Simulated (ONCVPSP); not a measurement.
**An ONCV potential for Se, from input to tests**

Aim: build the potential from the settings below, then test how well it stands in for the atom: other configurations, scattering, ghost states and the plane-wave cutoff that it needs.

Method: ONCVPSP 4.0.1, PBE, scalar-relativistic.

## Step 1: Settings

The settings as typed:

```json
{"element": "selenium (Se, Z = 34)", "type": "optimised norm-conserving Vanderbilt (ONCV)", "frozen core": "[Ar]", "valence charge": "16", "reference configuration": "3d10 4s2 4p4", "partial waves": "4s: rc 1.30 bohr, ncon 4, nbas 9, qcut 5.9 1/bohr, 3 projectors, debl 3.3 Ha; 4p: rc 1.75 bohr, ncon 5, nbas 10, qcut 4.1 1/bohr, 2 projectors, debl 3.6 Ha; 3d: rc 0.65 bohr, ncon 4, nbas 8, qcut 20.7 1/bohr, 1 projector", "local potential": "polynomial inside 0.50 bohr (lpopt 5, dvloc0 2 Ha)", "core correction": "polynomial model core, fcfact 0.2"}
```

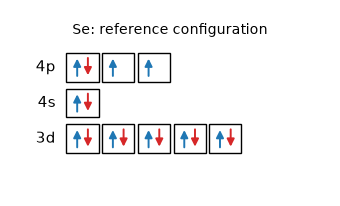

The outer shells as boxes. The arrows follow Hund's rule for the drawing; the calculation itself is spin-unpolarised.

The nodes and maxima of the atom's own shells, from an earlier all-electron run, set the scale for the radii.

All-electron outer shells of the reference configuration (PBE, scalar-relativistic, ld1.x):

| shell | level (eV) | outermost node (bohr) | outermost maximum (bohr) |
| --- | --- | --- | --- |
| 3s | -213.51 | 0.24 | 0.50 |
| 3p | -152.98 | 0.21 | 0.50 |
| 3d | -53.12 | – | 0.45 |
| 4s | -17.29 | 0.70 | 1.51 |
| 4p | -6.51 | 0.74 | 1.82 |

## Step 2: Generation

Contents of Se.dat:

```
# ATOM AND REFERENCE CONFIGURATION
# atsym  z   nc   nv     iexc    psfile
  Se 34.00    5    3        4      upf
#
#   n    l    f
    1    0    2.00
    2    0    2.00
    2    1    6.00
    3    0    2.00
    3    1    6.00
    3    2   10.00
    4    0    2.00
    4    1    4.00
#
# PSEUDOPOTENTIAL AND OPTIMIZATION
# lmax
    2
#
#   l,   rc,      ep,       ncon, nbas, qcut
    0    1.30    0.00    4    9    5.90
    1    1.75    0.00    5   10    4.10
    2    0.65    0.00    4    8   20.70
#
# LOCAL POTENTIAL
# lloc, lpopt,  rc(5),   dvloc0
    4    5    0.50    2.00
#
# VANDERBILT-KLEINMAN-BYLANDER PROJECTORs
# l, nproj, debl
    0    3    3.30
    1    2    3.60
    2    1    2.90
#
# MODEL CORE CHARGE
# icmod, fcfact, rcfact
    1    0.20    0.00
#
# LOG DERIVATIVE ANALYSIS
# epsh1, epsh2, depsh
   -3.00    5.00    0.02
#
# OUTPUT GRID
# rlmax, drl
    6.00    0.01
#
# TEST CONFIGURATIONS
# ncnf
    4
# nvcnf
#   n    l    f
    3
    3    2   10.00
    4    0    2.00
    4    1    3.00
#
    3
    3    2   10.00
    4    0    2.00
    4    1    2.00
#
    3
    3    2   10.00
    4    0    2.00
    4    1    1.00
#
    3
    3    2    9.00
    4    0    2.00
    4    1    4.00
#
```

Command:

```
$ oncvpsp.x < Se.dat > Se.out
```

What the program wrote to Se.out (without the consistency checks and plot data):

```text
ONCVPSP  (Optimized Norm-Conservinng Vanderbilt PSeudopotential)
scalar-relativistic version 4.0.1

#   n    l    f        energy (Ha)
    1    0    2.00    -4.5955541E+02
    2    0    2.00    -5.9063462E+01
    2    1    6.00    -5.1949331E+01
    3    0    2.00    -7.8464607E+00
    3    1    6.00    -5.6219110E+00
    3    2   10.00    -1.9523039E+00
    4    0    2.00    -6.3530042E-01
    4    1    4.00    -2.3929200E-01

Reference configufation results
  iterations    24
  all-electron total energy (Ha)   -2.42996348D+03

Begin loop to  construct optimized pseudo wave functions
and semi-local pseudopoentials for all angular momenta

   Wellstate for l =  0  n =  6
     eigenvalue =   2.6647
     asymptotic potential =   3.1647
     half-point radius =  3.2078

   Wellstate for l =  0  n =  7
     eigenvalue =   5.9647
     asymptotic potential =   6.4647
     half-point radius =  2.9479

Calculating optimized projector #   1

 for l=   0

    Fraction of norm inside rc  0.222209
    Optimizing pswf for qcut=   5.90 a_B^-1,  ecut=  17.38 Ha
    Residual kinetic energy error=  3.97D-04 Ha

    Energy error per electron        Cutoff
         Ha          eV             Ha
         0.01000     0.27211        8.23
         0.00100     0.02721       11.53
         0.00010     0.00272      115.57
         0.00001     0.00027      147.59

Calculating optimized projector #   2

 for l=   0

    Fraction of norm inside rc  0.078930
    Optimizing pswf for qcut=   5.90 a_B^-1,  ecut=  17.38 Ha
    Residual kinetic energy error=  1.64D-03 Ha

    Energy error per electron        Cutoff
         Ha          eV             Ha
         0.01000     0.27211       13.28
         0.00100     0.02721       18.62
         0.00010     0.00272       52.95
         0.00001     0.00027      178.02

Calculating optimized projector #   3

 for l=   0

    Fraction of norm inside rc  0.054256
    Optimizing pswf for qcut=   5.90 a_B^-1,  ecut=  17.38 Ha
    Residual kinetic energy error=  6.80D-03 Ha

    Energy error per electron        Cutoff
         Ha          eV             Ha
         0.01000     0.27211       16.59
         0.00100     0.02721       22.39
         0.00010     0.00272       96.80
         0.00001     0.00027      225.52

   Wellstate for l =  1  n =  6
     eigenvalue =   3.3607
     asymptotic potential =   3.8607
     half-point radius =  3.1589

Calculating optimized projector #   1

 for l=   1

    Fraction of norm inside rc  0.310887
    Optimizing pswf for qcut=   4.11 a_B^-1,  ecut=   8.44 Ha
    Residual kinetic energy error=  1.70D-03 Ha

    Energy error per electron        Cutoff
         Ha          eV             Ha
         0.01000     0.27211        2.94
         0.00100     0.02721        9.94
         0.00010     0.00272       69.70
         0.00001     0.00027      106.06

Calculating optimized projector #   2

 for l=   1

    Fraction of norm inside rc  0.116658
    Optimizing pswf for qcut=   4.11 a_B^-1,  ecut=   8.44 Ha
    Residual kinetic energy error=  2.72D-02 Ha

    Energy error per electron        Cutoff
         Ha          eV             Ha
         0.01000     0.27211       10.47
         0.00100     0.02721       23.67
         0.00010     0.00272       66.39
         0.00001     0.00027      128.98

Calculating optimized projector #   1

 for l=   2

    Fraction of norm inside rc  0.612149
    Optimizing pswf for qcut=  20.70 a_B^-1,  ecut= 214.29 Ha
    Residual kinetic energy error=  2.01D-04 Ha

    Energy error per electron        Cutoff
         Ha          eV             Ha
         0.01000     0.27211      168.53
         0.00100     0.02721      195.37
         0.00010     0.00272      276.73
         0.00001     0.00027      569.69

Construct Vanderbilt / Kleinmman-Bylander projectors

B matrix Hermiticity error, ll=   0
   1   2   -2.4188E-04
   1   3    4.8639E-04
   2   3    1.8521E-04

  Orthonormal projector coefficients  3.3461E+01 -1.4645E+01  8.0664E+00

B matrix Hermiticity error, ll=   1
   1   2   -2.2779E-04

  Orthonormal projector coefficients  1.2806E+01  1.0621E+00

Model core correction analysis
  based on d2Exc/dn_idn_j

d2excae - all-electron derivatives

   -3.850259D-02   -5.585384D-03   -2.817678D-03
   -5.813682D-03   -1.983466D-02   -1.111506D-02
   -3.043953D-03   -1.222622D-02   -7.100382D-03

d2excps - pseudofunction derivatives with no core correction

   -6.201118D-02   -5.854828D-03   -2.820122D-03
   -6.084120D-03   -2.109128D-02   -1.166829D-02
   -3.047492D-03   -1.278477D-02   -7.309908D-03

rms 2nd derivative error    7.853100E-03

Polynomial model core charge

d2excps - pseudofunction derivatives with core correction

   -5.213976D-02   -5.091191D-03   -2.479133D-03
   -5.319504D-03   -1.997825D-02   -1.118060D-02
   -2.705435D-03   -1.229165D-02   -7.100583D-03

rms 2nd derivative error    4.554842E-03

Pseudoatom total energy -131.314229

Diagnostic tests using Vanderbilt-Kleinman-Bylander pseudopotentials
  1 or more projectors used as specified by nproj input data

   l    rcore       rmatch      e in        delta e   norm test  slope test

   0   1.3003084   1.3397886  -0.6353004  -0.0000014   1.0000548   1.0000395
run_diag: lschvkbbe ERROR   2   1   0  60  2.66469958E+00  2.34822962E+00
   0   1.3003084   1.3397886   2.6646996  -0.3164700   0.1213459   0.1515545
run_diag: lschvkbbe ERROR   3   2   0  60  5.96469958E+00  5.31822962E+00
   0   1.3003084   1.3397886   5.9646996  -0.6464700   0.9964425   0.2873684

   1   1.7536601   1.8069050  -0.2392920   0.0000000   1.0000455   0.9986163
   1   1.7536601   1.8069050   3.3607080   0.0000306   1.0002436   1.0002436

   2   0.6535497   0.6733928  -1.9523039  -0.0000028   1.0000068   1.0000458

 Testing for bound ghosts
   n   l    E NL Schr. Eq   E Basis Diag.   E Cutoff

       0                       -8.173904    263.08  WARNING - GHOST(-)
   1   0       -0.635302       -0.615305    263.08

       1                       -1.941251    162.02  WARNING - GHOST(-)
   2   1       -0.239292       -0.228420    162.02

   3   2       -1.952307       -1.928219    603.51

 Testing for highly-localized positive-energy ghosts
       l    <radius>/rc     E Basis Diag.   E Cutoff

       0        0.529202       17.003681    263.08  WARNING - GHOST(+)

Test configuration 0

   n   l     f        eae           eps        diff
   1   0  2.0000 -459.55540933
   2   0  2.0000  -59.06346228
   2   1  6.0000  -51.94933099
   3   0  2.0000   -7.84646070
   3   1  6.0000   -5.62191104
   3   2 10.0000   -1.95230395   -1.95230679   -2.85D-06
   4   0  2.0000   -0.63530042   -0.63530183   -1.41D-06
   4   1  4.0000   -0.23929200   -0.23929196    4.58D-08

    Total energies and differences
      AE_ref= -2.42996348D+03  AE_tst= -2.42996348D+03  dif=  0.00D+00
      PS_ref= -1.31314229D+02  PS_tst= -1.31314229D+02  dif=  4.83D-13
      PSP excitation error= -4.83D-13

Test configuration 1

   n   l     f        eae           eps        diff
   1   0  2.0000 -459.94626711
   2   0  2.0000  -59.45124352
   2   1  6.0000  -52.33751397
   3   0  2.0000   -8.23244357
   3   1  6.0000   -6.00783338
   3   2 10.0000   -2.33760164   -2.33552011    2.08D-03
   4   0  2.0000   -0.98705246   -0.98706697   -1.45D-05
   4   1  3.0000   -0.56618812   -0.56620474   -1.66D-05

    Total energies and differences
      AE_ref= -2.42996348D+03  AE_tst= -2.42956493D+03  dif=  3.99D-01
      PS_ref= -1.31314229D+02  PS_tst= -1.30915609D+02  dif=  3.99D-01
      PSP excitation error= -7.05D-05

Test configuration 2

   n   l     f        eae           eps        diff
   1   0  2.0000 -460.40626776
   2   0  2.0000  -59.90500246
   2   1  6.0000  -52.79205652
   3   0  2.0000   -8.68249154
   3   1  6.0000   -6.45771085
   3   2 10.0000   -2.78616712   -2.78046802    5.70D-03
   4   0  2.0000   -1.38307407   -1.38312725   -5.32D-05
   4   1  2.0000   -0.93578866   -0.93583511   -4.64D-05

    Total energies and differences
      AE_ref= -2.42996348D+03  AE_tst= -2.42881713D+03  dif=  1.15D+00
      PS_ref= -1.31314229D+02  PS_tst= -1.30167668D+02  dif=  1.15D+00
      PSP excitation error= -2.17D-04

Test configuration 3

   n   l     f        eae           eps        diff
   1   0  2.0000 -460.92534538
   2   0  2.0000  -60.41417354
   2   1  6.0000  -53.30244946
   3   0  2.0000   -9.18567668
   3   1  6.0000   -6.96057891
   3   2 10.0000   -3.28692252   -3.27611057    1.08D-02
   4   0  2.0000   -1.81255605   -1.81270068   -1.45D-04
   4   1  1.0000   -1.33821102   -1.33832662   -1.16D-04

    Total energies and differences
      AE_ref= -2.42996348D+03  AE_tst= -2.42768273D+03  dif=  2.28D+00
      PS_ref= -1.31314229D+02  PS_tst= -1.29033013D+02  dif=  2.28D+00
      PSP excitation error= -4.70D-04

Test configuration 4

psatom: WARNING lschvkbb convergence error n,l,iter=   1   0  51
ea(ii),et,emin,emax -1.058880E+00 -1.075982E+00 -1.075982E+00 -1.075982E+00
run_config: WARNING for fully non-local PS atom, stg. 1
 WARNING no output for configuration 5
```

Wall time 8.9 s (1 thread of Intel Xeon Platinum 8259CL at 2.50GHz, shared host).

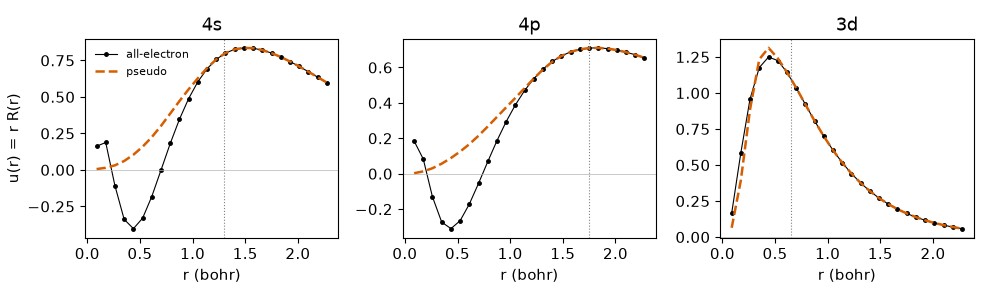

Bound waves of the atom and their pseudo partners (4s, 4p, 3d), with the matching radii dotted. The curves join 26 sampled radii, too few to resolve the innermost nodes.

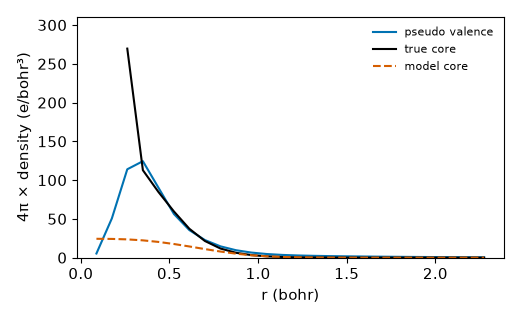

Valence density, true core and model core. The true core is left out near the nucleus, where the program caps it.

## Step 3: The configuration tests of the same run

1 test gave no usable energy difference (3d9 4s2 4p4).

Energies count from the reference configuration 3d10 4s2 4p4; the error is all-electron less pseudo.

| valence configuration | charge | ΔE all-electron (eV) | error AE − PS (meV) |
| --- | --- | --- | --- |
| 3d10 4s2 4p3 | +1 | 10.845 | -1.9 |
| 3d10 4s2 4p2 | +2 | 31.194 | -5.9 |
| 3d10 4s2 4p1 | +3 | 62.062 | -13 |

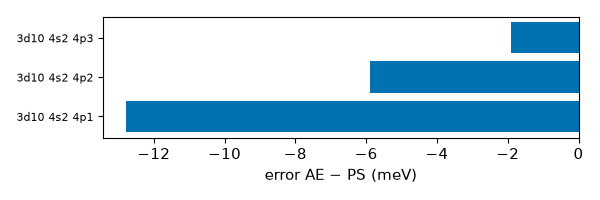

Error of the potential in each test configuration.

## Step 4: Does it scatter like the atom?

Taken from the files of the generation run. The phase is arctan(r·R′/R) of the radial function R, unwrapped, with energies in Ha. A pole is an energy at which the radial function vanishes at the test radius. The pseudo phase is shifted by a multiple of π to meet the all-electron one at the reference energy. Levels narrower than the energy grid can be missing from the poles. The last column is the largest difference on the grid between −0.5 and +0.5 Ha.

| channel | radius (bohr) | reference (Ha) | poles AE | poles PS | window around the reference with phases within 0.05 rad (Ha) | largest difference near zero (rad) |
| --- | --- | --- | --- | --- | --- | --- |
| s | 1.32 | -0.64 | none | none | the whole range | 0.000 |
| p | 1.77 | -0.24 | 2.09 | -1.94, 2.08 | above -1.9 | 0.000 |
| d | 0.66 | -1.95 | 4.32 | 4.50 | the whole range | 0.002 |

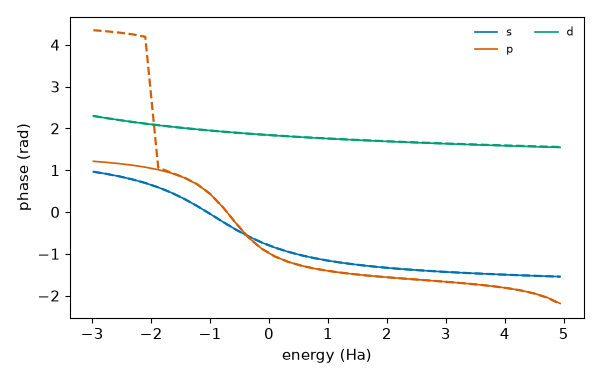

Phases by channel: all-electron solid, pseudo dashed.

## Step 5: Plane-wave cutoff and ghosts

From the same output: the cutoffs (Ha) at which the residual kinetic energy of the hardest occupied pseudo-wave falls to 1 and 0.1 mHa per electron are 195 Ha and 277 Ha.

The program's own ghost test: GHOST(-) flagged for s at -222.4 eV, p at -52.8 eV; GHOST(+) flagged for s at 462.7 eV.

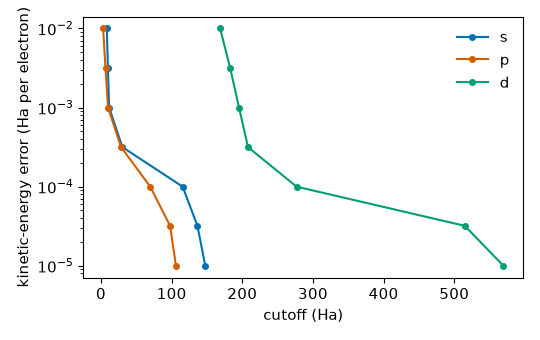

Convergence profile of the first projector's wave in each channel.

## Step 6: Summary of results

| quantity | value |
| --- | --- |
| cutoffs for 1 and 0.1 mHa per electron, occupied waves | 195 Ha and 277 Ha |
| bound ghosts | s at -222.42 eV, p at -52.82 eV |
| GHOST(+) flags | s at 463 eV |
| largest test error (AE − PS) | -13 meV, for 3d10 4s2 4p1 (1 test unsolved) |
| largest phase difference near zero energy, channels read | 0.002 rad |
| rms error of d²Exc/dn², without and with the model core | 7.85 and 4.55 mHa |

What this shows: It has a bound ghost (s, p), a state that the atom doesn't have, and that rules the file out. Close by lies the frozen 3s level (-213.5 eV). By total energies transferability is good where solved: the largest error is 13 meV on 62.1 eV, for 3d10 4s2 4p1. Atomic tests can pass in spite of a ghost, since they solve only for the levels asked. Of the tests 1 gave no usable energy difference, which is a warning in itself. By its cutoff, 195 Ha for the looser tolerance, it is very hard. At the looser tolerance the 3d wave is the slowest; 4s needs 12 Ha. Near zero energy the phases of the channels with partial waves agree within 0.002 rad. The pseudo curves have a pole with no partner nearby in the atom's: p at -1.94 Ha. The program also flags highly localised states, GHOST(+) (s). All of this concerns the isolated atom, not yet a solid.
